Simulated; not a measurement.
## CCl₂FNOSi: one change and its effect

System: CCl₂FNOSi, SMILES O=C=N[Si](F)(Cl)Cl.
Method of run 1: RKS PBE0-D4/def2-TZVPP.

The geometry comes from this level: PBE0-D4/def2-TZVP. Text and figures count atoms from 1; the logs count them from 0 in places.

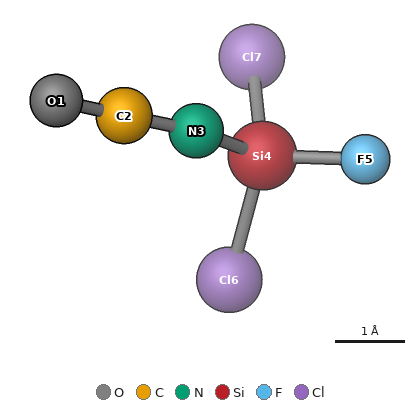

Figure 1. The structure as given in the input (ball-and-stick view, seen at a tilt; atoms are numbered from 1 in the order of the input).

**Input, run 1**
```yaml
crystal:
  periodic: [false, false, false]
  atoms:
    - {symbol: O, position_ang: [-0.356868, -2.988314, 0.059193]}
    - {symbol: C, position_ang: [-0.320854, -1.845932, -0.124981]}
    - {symbol: N, position_ang: [-0.313944, -0.669905, -0.360567]}
    - {symbol: Si, position_ang: [0.107249, 0.924925, -0.053153]}
    - {symbol: F, position_ang: [-0.505083, 1.807939, -1.201732]}
    - {symbol: Cl, position_ang: [-0.659245, 1.545812, 1.705115]}
    - {symbol: Cl, position_ang: [2.109845, 1.157375, -0.069573]}
basis:
  gaussian: {orbitals: def2-TZVPP}
hamiltonian: {xc: pbe0, dispersion: d4}
output: {orbitals: {seedname: orbitals}}
```

Hardware: 4 CPU threads, shared host.

**Output (run 1)**
```
Functional definition: PBE0
  parameter a = 0.25
  parameter kappa = 0.804
  parameter beta = 0.06672455060314922
  exchange = (1 - a)*pbe_x(kappa = kappa, mu = beta*pi^2/3) + a*exact_x
  correlation = pbe_c(beta = beta)
1583 factors; their error is unknown
mean field evaluation 1: about -40198.6625 eV, gradient 6.2e1 eV
mean field evaluation 2: about -40193.9112 eV, gradient 8.1e1 eV
mean field evaluation 4: about -40204.6803 eV, gradient 2.4e0 eV
mean field evaluation 8: about -40204.8020 eV, gradient 2.5e-1 eV
mean field -40204.80202741 eV, -1477.4992227136 hartree, gradient 3.6e-5 eV, S^2 0.000000; 0 other end points of the search recorded, 0 dependent functions left out
reference -40204.80205529 eV, -1477.4992237382 hartree; 39, 39 occupied and 211, 211 virtual orbitals, 1583 factors
Total energy: -40205.02947021 eV, -1477.5075810823 hartree
```

The input of run 2 differs as follows (lines with − go, lines with + come):
```diff
-  gaussian: {orbitals: def2-TZVPP}
+  gaussian: {orbitals: def2-SVP}
```

How does run 2 compare with run 1?

The total energy of run 2 is 472.0 kcal/mol higher, which measures the change of settings and not a stability. The HOMO goes from −9.43 to −9.34 eV. The LUMO goes from −0.34 to −0.12 eV. The basis functions go from 250 to 110.

**Output (run 2)**
```
Functional definition: PBE0
  parameter a = 0.25
  parameter kappa = 0.804
  parameter beta = 0.06672455060314922
  exchange = (1 - a)*pbe_x(kappa = kappa, mu = beta*pi^2/3) + a*exact_x
  correlation = pbe_c(beta = beta)
1024 factors; integrals over basis functions are off by at most 1.2e-3 eV
mean field evaluation 1: about -40179.1067 eV, gradient 5.4e1 eV
mean field evaluation 2: about -40175.1350 eV, gradient 7.2e1 eV
mean field evaluation 4: about -40184.1506 eV, gradient 3.6e0 eV
mean field evaluation 8: about -40184.3332 eV, gradient 5.9e-1 eV
mean field evaluation 16: about -40184.3341 eV, gradient 9.5e-5 eV
mean field -40184.33406181 eV, -1476.7470388516 hartree, gradient 2.2e-5 eV, S^2 0.000000; 0 other end points of the search recorded, 0 dependent functions left out
reference -40184.33408142 eV, -1476.7470395723 hartree; 39, 39 occupied and 71, 71 virtual orbitals, 1024 factors
Total energy: -40184.56149634 eV, -1476.7553969164 hartree
```

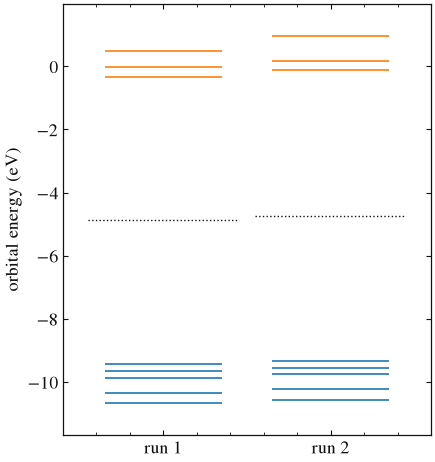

Figure 2. The five highest filled and three lowest empty orbital energies of the two runs; the dotted lines part filled from empty levels. The HOMO–LUMO gap is 9.09 eV in run 1 and 9.22 eV in run 2.

**The two runs side by side**

| quantity | run 1 | run 2 |
| --- | --- | --- |
| outcome | converged | converged |
| total energy (hartree) | −1477.507581 | −1476.755397 |
| HOMO (eV) | −9.43 | −9.34 |
| LUMO (eV) | −0.34 | −0.12 |
| basis functions | 250 | 110 |
| wall time (shared host) | 4.7 s | 1.4 s |
